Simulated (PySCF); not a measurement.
## Electronic structure of C4H7ClFSi2 (doublet) in real space

Input file:

```
{"job": {"kind": "epr", "basis": "pcH-1"}, "charge": 0, "multiplicity": 2}
C      3.319864     0.462373     0.358438
C      1.944669     0.152425     0.048013
C      0.801241    -0.085998    -0.259662
Si    -0.974000    -0.539031    -0.503382
F     -0.981734    -1.372555    -1.905386
Si    -2.241849    -1.713847     0.971466
C     -1.877904     1.091205    -0.965400
Cl    -2.649815     1.816322     0.474447
H      3.750250    -0.331095     0.969458
H      3.372150     1.402589     0.907021
H      3.899050     0.554555    -0.560159
H     -2.625407    -1.093457     2.238811
H     -1.861363    -3.101388     1.259472
H     -1.206919     1.846434    -1.367197
H     -2.672648     0.919455    -1.687851
```

Launched as:

```sh
OMP_NUM_THREADS=1 python probes_run.py task.json out
```

Geometry: GFN2-xTB.

Level of theory: UKS B3LYP, pcH-1 on C Cl F H Si, non-relativistic, mean-field spin-orbit, GIAO in PySCF.

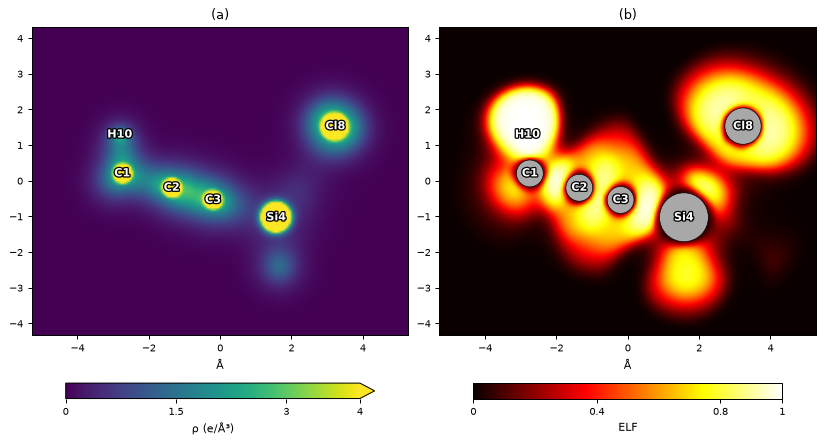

Figure 1. (a) electron density; (b) ELF on the plane of atoms C2, C1 and H10. Grey discs cover the atomic cores in the ELF map.

Q: What does the map show?

A:
- Atoms in the plane: C, Si, Cl and H.
- C–C (1.21 Å): the density is about 2.8 e/Å³ at the midpoint; the ELF peaks at about 0.85 between the atoms: a multiple bond.
- C–Si (1.85 Å): ρ at the midpoint is about 0.94 e/Å³; the ELF peaks at about 0.95 between the atoms (a covalent bond).
- C–H (1.09 Å): the density is about 2 e/Å³ at the midpoint; the ELF climbs to about 1 towards the hydrogen, as it does in any bond to H; a covalent bond by its length.
- The ELF also peaks beside F5 and Cl8, away from the bonds: non-bonding electrons, paired or unpaired.

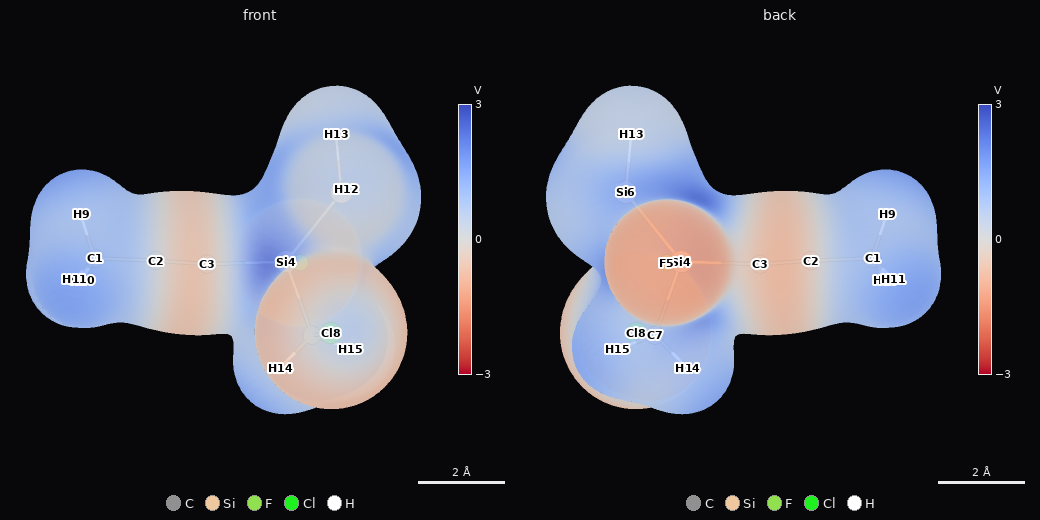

Figure 2. The electrostatic potential painted on the density surface at 0.004 e/bohr³, seen from the front and from behind; red is negative and blue positive.

Q: Which sites attract a positive test charge, and which a negative one?

A: A positive charge is drawn to the negative regions and a negative charge to the positive ones. The most negative region (about −1.2 V) lies over F5, the most positive (about +2.1 V) over Si4. Cl8 shows a σ-hole: about +0.5 V at the tip opposite its bond, against about −0.3 V on its flanks.

Run time: the PySCF run behind this (15 atoms in its input) needed 2.4 min on one thread of Arm Neoverse V1, with a peak memory of 1 GiB. The host was shared with other jobs, which can slow a run.
